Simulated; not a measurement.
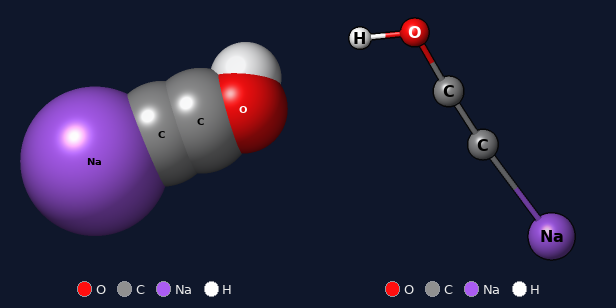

(Drawn from a calculation with the program.)

The same structure drawn twice, from different directions.

Count the atoms of each element.

Answer. C2HNaO, 5 atoms: 2 carbon, 1 hydrogen, 1 sodium and 1 oxygen.

How many bonds of each kind are drawn?

Answer. 1 C–O, 1 C–Na, 1 C–C, 1 O–H. Sticks follow a distance rule.

Time and hardware: the PBE0-D4/def2-TZVP run behind this (5 atoms in its input) took 5 s on 2 threads of AMD EPYC 9R45. The host was shared, so the time is rough. The program was a development build.
